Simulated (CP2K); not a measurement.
# 2-chloropyridine: C 1s absorption

2-chloropyridine (C₅H₄ClN) as a free molecule: its C 1s excitations, computed by linear-response time-dependent DFT in CP2K (PBE with 45 % exact exchange, aug-pc-1 basis) at a relaxed geometry; the core level is corrected by the GW2X method. Each line is drawn as a Gaussian of 0.4 eV full width. Dashed lines mark the ionisation thresholds.

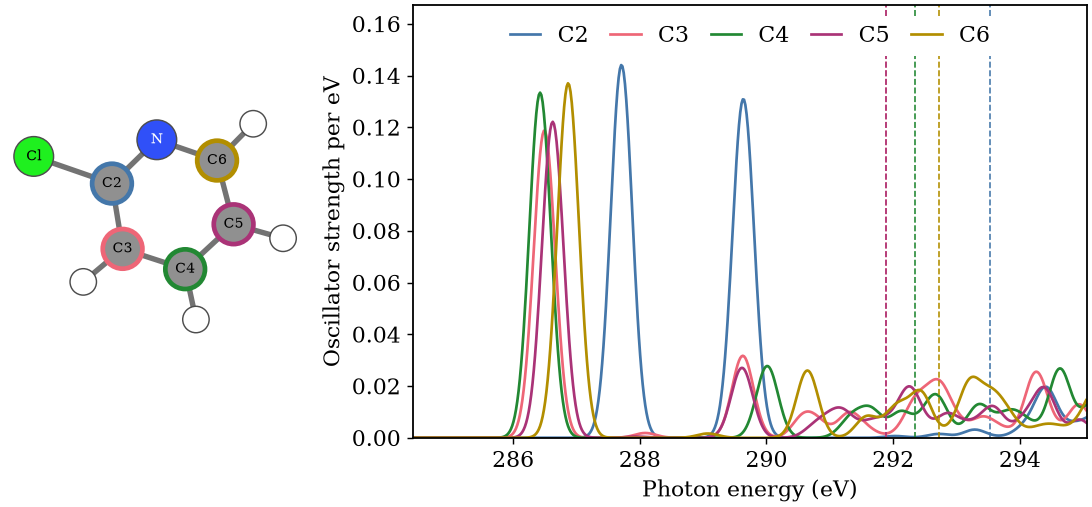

The first maxima lie at 286.4 eV for C4 (bonded to two C and H), 286.5 eV for C3 (bonded to two C and H), 286.6 eV for C5 (bonded to two C and H), 286.9 eV for C6 (bonded to C, N and H) and 287.7 eV for C2 (bonded to C, Cl and N). The level of C2 is the deepest: its ionisation energy, 293.5 eV, exceeds that of C5 by 1.7 eV. C 1s lines computed in this way lie anywhere from about right to 2.5 eV too high, depending on the molecule; vibrations are left out. Past the threshold the finite basis replaces the continuum by separate lines, which shouldn't be read one by one.

Cost of the run (CP2K, core-level spectrum, PBEh(45%), all-electron, C5H4ClN, 11 atoms, basis aug-pc-1): 63 s of wall time on 2 threads of Arm Neoverse V1, shared host.
